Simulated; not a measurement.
## BiAs (buckled honeycomb monolayer): band gap by G0W0 on PBEsol

Aim: the quasiparticle gap of BiAs (buckled honeycomb monolayer), starting from PBEsol.

Main program and level: unnamed code; PBEsol, then G0W0 on it, plane waves, PAW.

## 1. Set-up

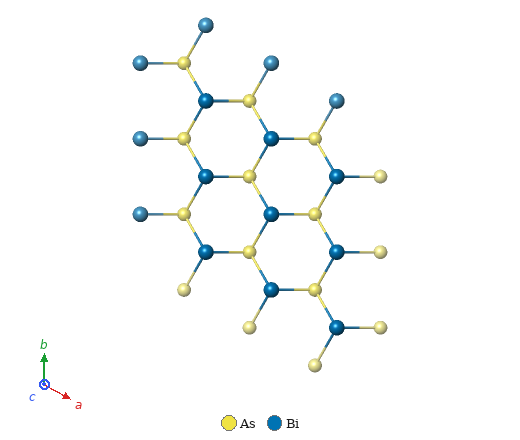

Start, viewed from above; arsenic yellow, bismuth blue. 3×3×1 cells are drawn. Some periodic images of atoms are drawn too.

The cell holds 2 atoms: 1 As and 1 Bi. Its edges and angles: a = 3.847 Å, b = 3.847 Å, c = 30.100 Å, α = 90.0°, β = 90.0°, γ = 120.0°. Vacuum lies along c.

Structure file:

```cif
data_structure
_symmetry_space_group_name_H-M 'P 1'
_symmetry_Int_Tables_number 1
_cell_length_a 3.8472
_cell_length_b 3.8472
_cell_length_c 30.1000
_cell_angle_alpha 90.000
_cell_angle_beta 90.000
_cell_angle_gamma 120.000
_cell_volume 385.81
loop_
_atom_site_label
_atom_site_type_symbol
_atom_site_fract_x
_atom_site_fract_y
_atom_site_fract_z
_atom_site_occupancy
As1 As 0.33333 0.66667 0.47576 1
Bi2 Bi 0.66667 0.33333 0.52424 1
```

The start is a generated structure, not a measured one. Spin-orbit coupling is left out unless a step names it. The Coulomb interaction is cut off across the vacuum.

The logs state that the PAW files were generated under PBE.

## 2. Relaxation

The structure is relaxed first.

This step: DFT, PBEsol, plane waves, PAW; PAW set soft_1.

input.yaml reads:

```yaml
crystal:
  lattice:
    - [3.847154442, 0.0, 0.0]
    - [-1.923577221, 3.3317334791, 0.0]
    - [0.0, 0.0, 30.1]
  atoms:
    - { symbol: As, position: [0.3333333333, 0.6666666667, 0.4757597097] }
    - { symbol: Bi, position: [0.6666666667, 0.3333333333, 0.5242402903] }
  periodic: [true, true, false]
kpoints:
  mp_grid: { grid: [6, 6, 1] }
hamiltonian:
  xc: pbesol
  pseudopotentials: { kind: paw, paw: { folder: soft_1 }, xc_functional: pbe }
scf:
  occupations: { method: fermi_dirac, width: 0.02 }
relax:
  f_tol: 0.01
  max_steps: 100
  cell: {}
```

Launch:

```bash
$ dft run input.yaml --threads 4 --pin off --max-ram 17510MiB --backend cpu --events-out ev --progress --plain --runs-dir out
```

Numbers of over 12 decimals in the logs are rounded to 6 here.

The program printed:

```text
Engine: dft, x86_64-unknown-linux-gnu
Pseudopotentials: kind: paw
Pseudopotential: As, paw, valence charge 15, recommended cutoff 420 eV (normal), soft_1/As.paw
Pseudopotential: Bi, paw, valence charge 15, recommended cutoff 420 eV (normal), soft_1/Bi.paw
Functional definition: PBEsol
  exchange = pbesol_x
  correlation = pbesol_c
Crystal: 2 atoms, lattice volume = 385.813 Å³
Basis set: ecut = 420 eV, 7517 PW (Γ), exchange–correlation on 54×54×432 points (8 copies of the dense FFT grid, shifted against one another)
Bands: 19, of which v1, the nominal top of the filled ones, is band 15 counted from 1 (14 counted from 0)
Symmetry: 6 space group operations
Space group: P3m1 (ITA 156), of the structure as read, at distance tolerance 7.3e-5 Å
k-points: 7 of 36 (time reversal used)
Non-local potential: As, projectors of the file, l = 0: 2, l = 1: 2, l = 2: 3, l = 3: 1
Non-local potential: Bi, projectors of the file, l = 0: 2, l = 1: 2, l = 2: 2, l = 3: 1
PAW form: soft (Blöchl's): semilocal exchange-correlation on the pseudo side does not see the compensation charge
PAW frozen core: As, regenerated for the run's functional, and the local potential with it (the file was generated under x = pbe(κ = 0.804, μ = 0.219515), c = pbe(β = 0.066725))
PAW frozen core: Bi, regenerated for the run's functional, and the local potential with it (the file was generated under x = pbe(κ = 0.804, μ = 0.219515), c = pbe(β = 0.066725))
PAW one-centre angular grid: As, 590 points (default); XC on 64 Gauss nodes
PAW one-centre angular grid: Bi, 590 points (default); XC on 64 Gauss nodes
Initial density: superposition of atomic densities (neutral atoms: chi_scale 0, normalization atom)
Initial wavefunctions: pseudopotential atomic-orbital guess
Functional: x = pbesol(κ = 0.804, μ = 0.123457), c = pbesol(β = 0.046)
SCF iter   1: F=—  HF=-17057.215797 eV  |F-HF|=—  |Δ(HF+E_count)|=         —  Δρ=1.09e-2  dr2=1.47e0  ethr=3.10e-3  ⟨swp⟩=14.0  Hψ=1131  notcnv=0
preconditioner: auto → none  [insulator: Δε(μ)=1.591 eV  Ē_g=9.360 eV  σ=0.020 eV  W_gap=1.00  n_scr=16 (ndim 8)  ℏωp=6.0 eV  f_vac=0.797  D(μ)=0.00/eV (n_scr^D=0)  ε∞_Penn≈1.4]
SCF iter   2: F=—  HF=-17058.220876 eV  |F-HF|=—  |Δ(HF+E_count)|=    1.01e0  Δρ=1.50e-2  dr2=1.13e1  ethr=3.10e-3  ⟨swp⟩=6.1  Hψ=415  notcnv=0  recentre
SCF iter   3: F=—  HF=-17057.048021 eV  |F-HF|=—  |Δ(HF+E_count)|=    1.17e0  Δρ=6.72e-3  dr2=4.34e-1  ethr=3.10e-3  ⟨swp⟩=4.7  Hψ=454  notcnv=0
SCF iter   4: F=—  HF=-17056.987612 eV  |F-HF|=—  |Δ(HF+E_count)|=   6.04e-2  Δρ=2.96e-3  dr2=2.54e-2  ethr=1.45e-3  ⟨swp⟩=3.3  Hψ=202  notcnv=0
SCF iter   5: F=—  HF=-17056.983550 eV  |F-HF|=—  |Δ(HF+E_count)|=   4.06e-3  Δρ=3.98e-4  dr2=2.14e-3  ethr=8.45e-5  ⟨swp⟩=4.7  Hψ=289  notcnv=0
SCF iter   6: F=—  HF=-17056.983264 eV  |F-HF|=—  |Δ(HF+E_count)|=   2.86e-4  Δρ=1.99e-4  dr2=5.92e-5  ethr=7.15e-6  ⟨swp⟩=2.7  Hψ=242  notcnv=0
SCF iter   7: F=—  HF=-17056.983311 eV  |F-HF|=—  |Δ(HF+E_count)|=   4.63e-5  Δρ=6.77e-5  dr2=8.53e-6  ethr=1.97e-7  ⟨swp⟩=3.0  Hψ=271  notcnv=0
SCF iter   8: F=—  HF=-17056.983313 eV  |F-HF|=—  |Δ(HF+E_count)|=   2.15e-6  Δρ=1.17e-5  dr2=5.73e-7  ethr=2.84e-8  ⟨swp⟩=3.6  Hψ=279  notcnv=0
SCF iter   9: F=—  HF=-17056.983313 eV  |F-HF|=—  |Δ(HF+E_count)|=   2.81e-8  Δρ=4.19e-6  dr2=1.35e-7  ethr=3.33e-10  ⟨swp⟩=7.1  Hψ=604  notcnv=0
SCF iter  10: F=-17056.983313 eV  HF=-17056.983313 eV  |F-HF|=3.67e-10  |Δ(HF+E_count)|=   1.52e-9  Δρ=4.21e-7  dr2=6.96e-10  ethr=3.33e-10  ⟨swp⟩=5.0  Hψ=436  notcnv=0
SCF 1 converged in 10 iterations: F = -17056.983313 eV  dr2 = 6.96e-10
  greatest PAW one-centre occupation: 0.999 electrons in one spin orbital (limit 2), on the As atom at site 0 (counted from 0), in its partial waves of l = 2
relax step   1: F+E_penalty+E_count = -17056.98331284 eV  Δ(F+E_penalty+E_count) = +0.000e0 eV  max|allowed force component| = 1.300e0 eV/Å  Δτ_max = 0.0000 Å  P = +2.384 N/m  Ω = 385.813 Å³  fix = [c, alpha, beta]  reactions: c +0.000 N/m  (10 SCF iters, dr2 threshold 1.00e-7 eV, accepted)
[...]
relax step   2: F+E_penalty+E_count = -17056.70768444 eV  Δ(F+E_penalty+E_count) = +2.756e-1 eV  max|allowed force component| = 2.214e0 eV/Å  Δτ_max = 0.1950 Å  P = -1.151 N/m  Ω = 389.855 Å³  energy of the carried Pulay correction = -6.479e-5 eV  fix = [c, alpha, beta]  (8 SCF iters, dr2 threshold 2.00e-7 eV, rejected (line search))
[...]
relax step   3: F+E_penalty+E_count = -17057.06903443 eV  Δ(F+E_penalty+E_count) = -8.572e-2 eV  max|allowed force component| = 3.054e-1 eV/Å  Δτ_max = 0.0640 Å  P = +0.130 N/m  Ω = 396.340 Å³  energy of the carried Pulay correction = -1.673e-4 eV  fix = [c, alpha, beta]  reactions: c +0.000 N/m  (11 SCF iters, accepted)
[...]
relax step   4: F+E_penalty+E_count = -17057.07557121 eV  Δ(F+E_penalty+E_count) = -6.537e-3 eV  max|allowed force component| = 4.402e-2 eV/Å  Δτ_max = 0.0161 Å  P = +0.144 N/m  Ω = 399.716 Å³  energy of the carried Pulay correction = -2.200e-4 eV  fix = [c, alpha, beta]  reactions: c +0.000 N/m  (6 SCF iters, dr2 threshold 2.00e-7 eV, accepted)
[...]
relax step   5: F+E_penalty+E_count = -17057.07616760 eV  Δ(F+E_penalty+E_count) = -5.964e-4 eV  max|allowed force component| = 1.026e-2 eV/Å  Δτ_max = 0.0048 Å  P = +0.052 N/m  Ω = 402.042 Å³  energy of the carried Pulay correction = -2.561e-4 eV  fix = [c, alpha, beta]  reactions: c +0.000 N/m  (6 SCF iters, dr2 threshold 1.21e-7 eV, accepted)
[...]
relax step   6: F+E_penalty+E_count = -17057.07619506 eV  Δ(F+E_penalty+E_count) = -2.746e-5 eV  max|allowed force component| = 4.361e-3 eV/Å  Δτ_max = 0.0003 Å  P = +0.009 N/m  Ω = 402.696 Å³  energy of the carried Pulay correction = -2.662e-4 eV  fix = [c, alpha, beta]  reactions: c +0.000 N/m  (6 SCF iters, dr2 threshold 6.57e-9 eV, accepted)
[...]
relax step   7: F+E_penalty+E_count = -17057.07646533 eV  Δ(F+E_penalty+E_count) = -2.703e-4 eV  max|allowed force component| = 4.258e-3 eV/Å  Δτ_max = 0.0000 Å  P = +0.010 N/m  Ω = 402.696 Å³  fix = [c, alpha, beta]  reactions: c +0.000 N/m  stress off target by 9.75e-3 N/m on what of the cell is left free  SCF on the basis re-selected at this cell (its energy is not comparable with the rows above)  (8 SCF iters)
basis re-selected at this cell: Δ(F+E_penalty+E_count) = -2.703e-4 eV, ΔP = +0.001 N/m vs the last step (what re-selecting the basis moved, of the pressure what is left beyond the Pulay correction that the steps carried, after the strain that the cell walked since its last selection, with what the two solves' SCF thresholds leave and, on support functions, any second-order correction that the steps lacked; it is no m [...]
SCF converged after 8 iterations
Free energy (F): -17057.076465 eV
Harris-Foulkes:  -17057.076465 eV  (|F-HF|=2.25e-8)
Internal energy: -17057.076465 eV  (E = F + TS)
E sigma→0 (E₀):  -17057.076465 eV
Fermi energy:    -4.203197 eV
--- Per-component energies (eV) ---
  E_band       = -768.433413
  E_kinetic    = 350.995975
  E_local      = -42827.756883  (includes V_loc(G=0)·N_el)
  E_nonlocal   = 18.478314
  E_hartree    = 21150.991354
  E_xc         = -218.948680
  E_vxc        = -202.698656  (∫ρ·V_xc dr)
  E_paw        = -12480.953383  (= ΣΔE_a)
  E_vpaw       = -409.435206  (= ΣTr[D̂ρ^β])
  E_aug_tail   = 0.000204  (compensation charges beyond the density's cutoff)
  E_ewald      = 16949.060409
  E_core_change = 1.056224  (= ΣΔE_core)
  E_smearing   = -0.000000  (= −TS)
  E_closure    = 0.000000  (closes the sum)
  Σ components = -17057.076465   (vs F -17057.076465, Δ=0.00e0)
--- Forces (eV/Å), atoms counted from 1 ---
  atom   1  As     0.00000000     0.00000000    -0.00425776
  atom   2  Bi     0.00000000    -0.00000000     0.00425784
  max |Σ_I F_I| component: 7.72e-8 eV/Å
--- 2D stress c σ (N/m, compression-positive) ---
        0.009752      -0.000000       0.000000
       -0.000000       0.009752      -0.000000
        0.000000      -0.000000       0.000000
  P = ½ c Tr σ = 0.0098 N/m
--- Relaxed structure (6 steps of the walk, 5 accepted, 1 SCFs on fresh bases) ---
  F+E_penalty+E_count = -17057.07646533 eV   max|allowed force component| = 4.258e-3 eV/Å   (the final SCF, on the basis selected at the relaxed cell)
  cell:  # Å, volume = 402.6962 Å³
    - [3.930431, 0.0, 0]
    - [-1.965216, 3.403853, 0]
    - [0, 0, 30.1]
  atoms:
    - { symbol: As, position: [0.333333, 0.666667, 0.474336] }
    - { symbol: Bi, position: [0.666667, 0.333333, 0.525664] }
```

Elapsed: 6.5 s, on 4 threads of Intel Xeon 6975P-C (Granite Rapids), shared host; peak memory 0.66 GiB; 21 s of CPU time.

Relaxation path:

| step | energy less that of the first step (eV) | largest force component (eV/Å) | volume (Å³) |
| --- | --- | --- | --- |
| 1 | 0.0000 | 1.3000 | 385.81 |
| 2 | 0.2756 | 2.2144 | 389.86 |
| 3 | -0.0857 | 0.3054 | 396.34 |
| 4 | -0.0923 | 0.0440 | 399.72 |
| 5 | -0.0929 | 0.0103 | 402.04 |
| 6 | -0.0929 | 0.0044 | 402.70 |
| 7* | -0.0932 | 0.0043 | 402.70 |

Relaxation steps marked * repeat the geometry before them on a plane-wave basis chosen anew for their cell, so energy and pressure can jump there. Relaxation step 2 was tried and not accepted.

Forces are held to the 6 operations that the run works with; a distortion that breaks them can't arise in this run.

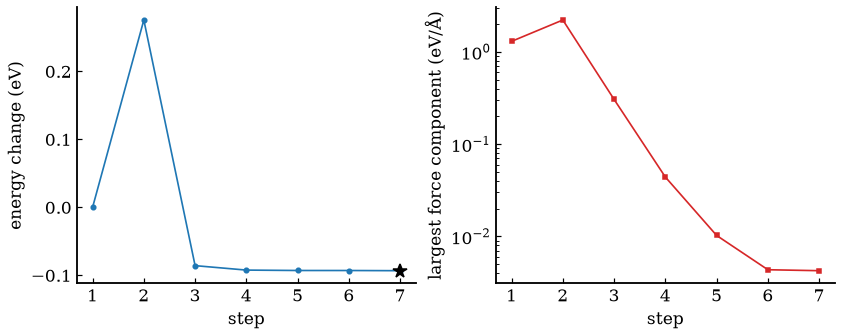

Energy and largest force along the relaxation. Stars mark steps on a basis chosen anew.

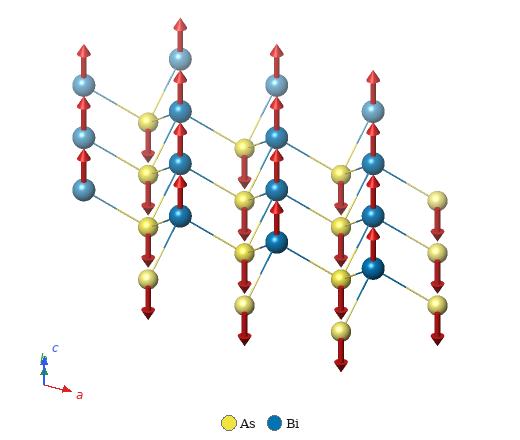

Displacements in the relaxation, exaggerated, measured against the changing cell; the longest in the cell stands for 0.04 Å. 3×3×1 cells are drawn. Some periodic images of atoms are drawn too.

| cell as run | before | after | change |
| --- | --- | --- | --- |
| a (Å) | 3.847 | 3.930 | +2.2 % |
| b (Å) | 3.847 | 3.930 | +2.2 % |

The atoms that moved most (Å, along periodic axes as changes of fractional coordinates times the final cell, across vacuum about the mean position):

```
atom     dx     dy      dz  length
 As1  0.000  0.000  -0.043   0.043
 Bi2  0.000  0.000   0.043   0.043
```

Final coordinates:

```
As Bi
1.0
     3.93043    0.00000    0.00000
    -1.96522    3.40385    0.00000
     0.00000    0.00000   30.10000
As Bi
1 1
Direct
  0.33333 0.66667 0.47434
  0.66667 0.33333 0.52566
```

## 3. Bands along the symmetry lines

Levels along a band path and on the mesh show where this functional puts the band edges.

The cell differs from the one that the last finished run ended in (c 30.100 → 26.300 Å).

input.yaml reads:

```yaml
crystal:
  lattice:
    - [3.9304314177, 0.0, 0.0]
    - [-1.9652157088, 3.4038534556, 0.0]
    - [0.0, 0.0, 26.3]
  atoms:
    - { symbol: As, position: [0.3333333333, 0.6666666667, 0.4706278333] }
    - { symbol: Bi, position: [0.6666666667, 0.3333333333, 0.5293721667] }
  periodic: [true, true, false]
kpoints:
  mp_grid: { grid: [6, 6, 1] }
  band_path:
    path:
      - [0, 0, 0]
      - [0.5, 0, 0]
      - [0.3333333333333, 0.3333333333333, 0]
      - [0, 0, 0]
    npoints: 10
hamiltonian:
  xc: pbesol
  pseudopotentials: { kind: paw, paw: { folder: soft_1 }, xc_functional: pbe }
scf:
  occupations: { method: fermi_dirac, width: 0.02 }
  n_extra_bands: 4
output:
  eigenvalues: true
  forces: true
  stress: true
  write_density: true
  write_potential: true
  elf: true
  volumetric_format: npy
```

The program printed:

```text
[...]
Crystal: 2 atoms, lattice volume = 351.858 Å³
Basis set: ecut = 420 eV, 6951 PW (Γ), exchange–correlation on 54×54×360 points (8 copies of the dense FFT grid, shifted against one another)
Bands: 19, of which v1, the nominal top of the filled ones, is band 15 counted from 1 (14 counted from 0)
Symmetry: 6 space group operations
[...]
k-points: 7 of 36 (time reversal used)
[...]
SCF iter   1: F=—  HF=-17057.313429 eV  |F-HF|=—  |Δ(HF+E_count)|=         —  Δρ=1.10e-2  dr2=1.63e0  ethr=3.10e-3  ⟨swp⟩=13.6  Hψ=1126  notcnv=0
[...]
SCF iter  10: F=-17057.076463 eV  HF=-17057.076463 eV  |F-HF|=2.44e-10  |Δ(HF+E_count)|=   6.74e-9  Δρ=5.51e-7  dr2=1.54e-9  ethr=3.33e-10  ⟨swp⟩=11.6  Hψ=903  notcnv=0
SCF 1 converged in 10 iterations: F = -17057.076463 eV  dr2 = 1.54e-9
[...]
NSCF: frozen V_eff on 31 k-points
SCF converged after 10 iterations
Free energy (F): -17057.076463 eV
[...]
Internal energy: -17057.076463 eV  (E = F + TS)
E sigma→0 (E₀):  -17057.076463 eV
Fermi energy:    -4.203141 eV
[...]
--- Forces (eV/Å), atoms counted from 1 ---
  atom   1  As    -0.00000000     0.00000000    -0.00426026
  atom   2  Bi     0.00000000     0.00000000     0.00426252
  max |Σ_I F_I| component: 2.26e-6 eV/Å
--- 2D stress c σ (N/m, compression-positive) ---
        0.009783      -0.000000       0.000000
       -0.000000       0.009783       0.000000
        0.000000       0.000000       0.000000
  P = ½ c Tr σ = 0.0098 N/m
--- Band table (eV; the first three rows and the last of 7) ---
  k-point 0: bands = [... 11 lower, -12.5389, -5.4841, -4.7689, -4.7689, -3.6510, -1.4671, -1.4671, -0.7593]
  k-point 1: bands = [... 11 lower, -12.5989, -6.7059, -5.3841, -5.3180, -3.0379, -1.5828 (-1.5828°), -1.0388, -0.3206]
  k-point 2: bands = [... 11 lower, -13.1745, -8.0513, -6.0885, -5.7855, -3.5323, -1.5205, -0.7854, 0.4917]
  k-point 6: bands = [... 11 lower, -14.5921, -8.5582, -6.8718, -6.7284, -3.1695, -1.3249, -0.7135, 2.2115]
  ° read free of the cell's end (the report's vacuum.weakly_bound_levels)
```

The job ended after 2.1 s (4 threads; peak memory 0.63 GiB).

This step gave:

```
filled bands                    : 15
gap                             : 1.118 eV
valence top at                  : Γ
conduction bottom at            : Γ
least direct gap                : 1.118 eV
cell height                     : 26.3 Å
thickness between outer atoms   : 1.545 Å
ionisation potential (top face) : 4.297 eV
electron affinity (top face)    : 3.179 eV
```

Over mesh and path the gap is 1.118 eV, direct, at k = Γ.

The electronic bands at the labelled points (eV, zero at the top of the highest nominally filled band):

```
point  band 12  band 13  band 14  band 15  band 16  band 17  band 18  band 19
    Γ    -7.77    -0.72     0.00     0.00     1.12     3.30     3.30     4.01
    M    -9.24    -3.37    -1.68    -1.62     1.61     2.70     3.96     5.51
    K    -9.82    -3.79    -2.10    -1.96     1.60     3.44     4.06     6.98
    Γ    -7.77    -0.72     0.00     0.00     1.12     3.30     3.30     4.01
```

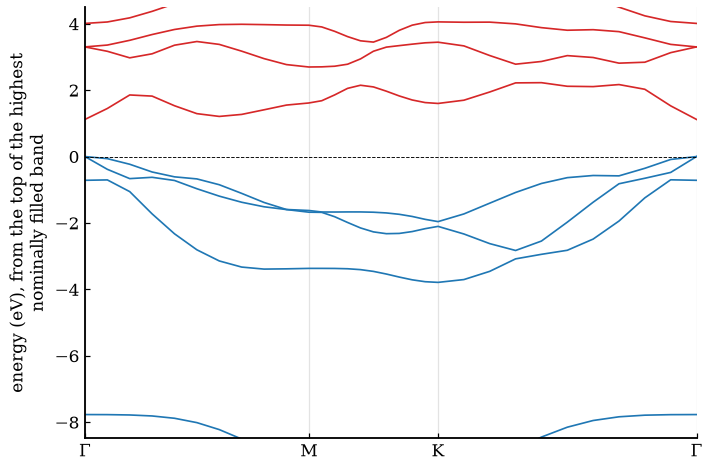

Electronic bands along the path; lines of filled and empty bands in two colours.

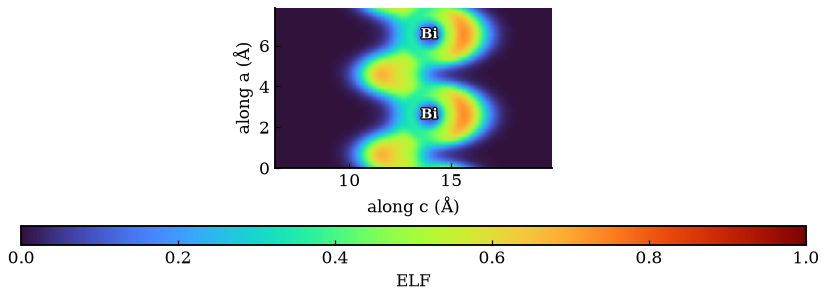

ELF in the ca plane at fractional y = 0.333, with atoms of Bi within 0.2 Å of it. It is the smooth field of the valence electrons, not physical close to the nuclei. The far vacuum is left out of the map.

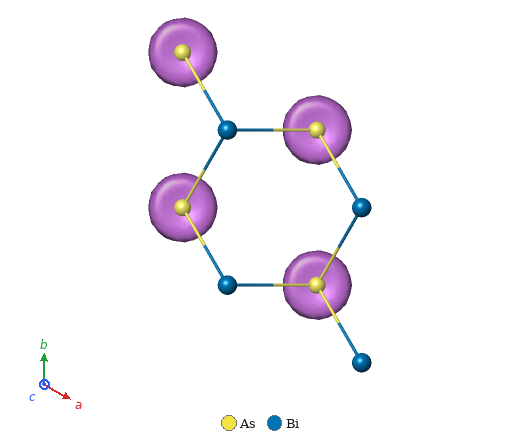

Surface of ELF = 0.79. 2×2×1 cells are drawn.

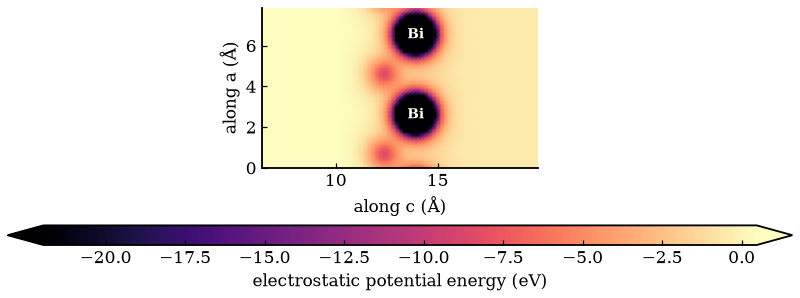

Electrostatic potential energy in the ca plane at fractional y = 0.333, with atoms of Bi within 0.2 Å of it. With pseudopotentials it is smooth inside the atoms' cores, unlike the true potential. The far vacuum is left out of the map.

(Continued in part 2 of 2.)

[Paths, hosts, dates, memory and timing lines, banners, echoed tables and standing remarks are left out of the program output.]

[Logs are printed without paths, hosts, clocks, repeated set-up lines and the standing remarks that a program may print on its own settings, such as how far it seeks lower states.]

[Runs of the session that timed out or met a known fault of the program may be left out.]

[Cells called generated may have been cut or substituted from an entry of the Crystallography Open Database or the Materials Project.]

[Hosts, paths, dates, database ids (printed as entryN), source tags and the programs' standing remarks are cut or masked in the printed files.]
